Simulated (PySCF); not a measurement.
**C4H7FN2: density, localisation and related maps**

The calculation's input:

```
{"job": {"kind": "nmr", "xc": "PBE0", "basis": "pcSseg-1"}, "charge": 0, "multiplicity": 1}
C      1.984499    -0.046162     0.428353
N      0.581065    -0.342704     0.364647
C     -0.129594    -0.253623    -0.914114
C     -1.575637     0.030708    -0.490891
F     -2.075514     1.167590    -1.106051
C     -1.398979     0.227818     0.997418
N     -0.195924     0.055253     1.376885
H      2.213453     0.958302     0.050574
H      2.292109    -0.112388     1.469074
H      2.535042    -0.780156    -0.160730
H     -0.019965    -1.188635    -1.464971
H      0.254681     0.573976    -1.521805
H     -2.279643    -0.770380    -0.742923
H     -2.186269     0.479929     1.677432
```

Run with:

```sh
OMP_NUM_THREADS=1 python probes_run.py task.json out
```

Geometry: GFN2-xTB.

Level of theory: PBE0/pcSseg-1, SCF density, gas phase, non-relativistic in PySCF.

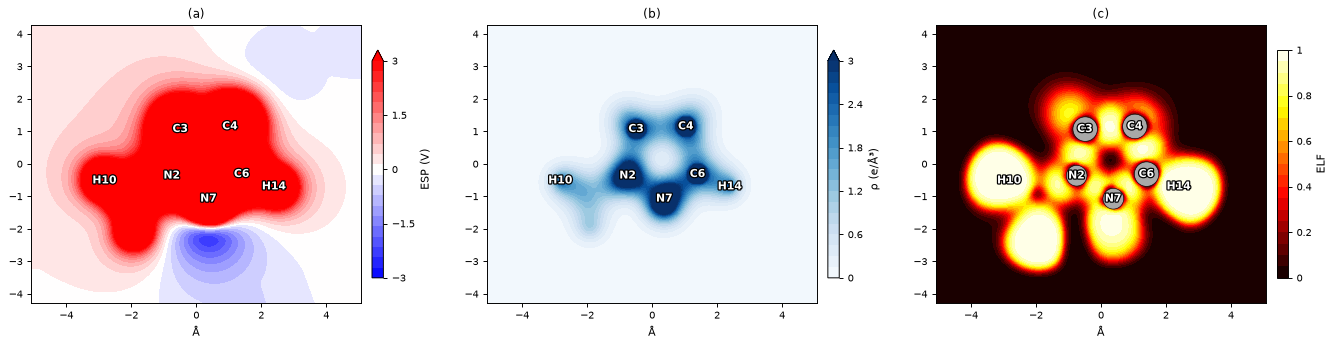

Figure 1. (a) electrostatic potential; (b) total electron density; (c) ELF on the plane of atoms C4, C6 and N7. Grey discs cover the atomic cores in the ELF map.

Question: What does the map show?

Answer: Atoms in the plane: N, C and H. C–N (1.27 Å): ρ is about 2.8 e/Å³ halfway; the ELF peaks at about 0.90 between the atoms; localised, covalent bonding. N–N (1.34 Å): ρ is about 2.6 e/Å³ halfway; the ELF peaks at about 0.90 between the atoms, as expected for a covalent bond. C–C (1.51 Å): ρ at the midpoint is about 1.7 e/Å³; the ELF peaks at about 0.95 between the atoms, as expected for a shared electron pair. C–H (1.07 Å): ρ at the midpoint is about 2.1 e/Å³; the ELF climbs to about 1 towards the hydrogen, as it does in any bond to H (a covalent bond by its length). C–N (1.47 Å): the density is about 1.9 e/Å³ at the midpoint; the ELF peaks at about 0.95 between the atoms (localised, covalent bonding). The ELF also peaks beside N7, away from the bonds: lone-pair regions. In this plane, outside the dense part of the molecule, the potential is most negative (−2.4 V) near N7.

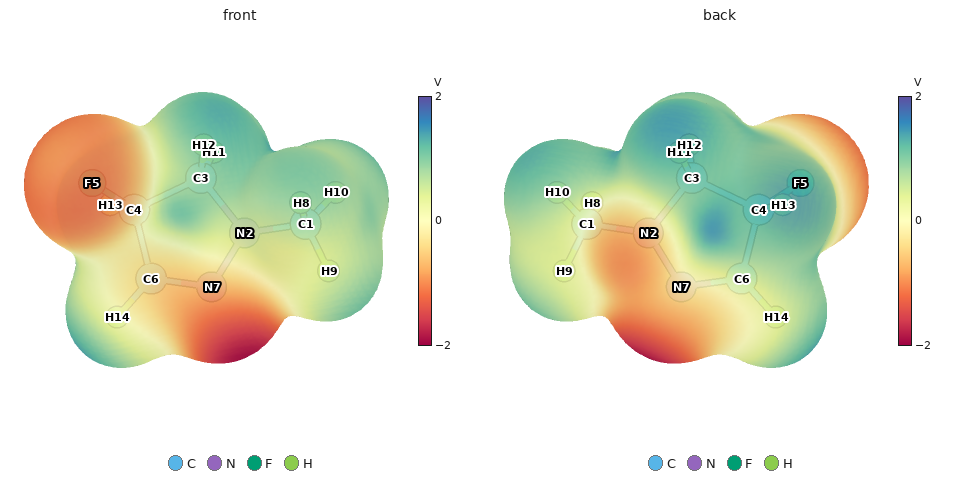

Figure 2. The electrostatic potential painted on the density surface at 0.004 e/bohr³, seen from the front and from behind; the colour scale runs from red (negative) to blue (positive).

Question: Where is the surface potential most negative and most positive?

Answer: The most negative region (about −1.9 V) lies over N7, the most positive (about +1.4 V) over C3, C4, H11 and H13. N7 is a likely acceptor of a hydrogen bond.

Timing: the PBE0/pcSseg-1 NMR shielding run behind this (14 atoms in its input) took 22 s (wall time) on one thread of Arm Neoverse V1, with a peak memory of 0.79 GiB. The host was shared, so the time is rough.
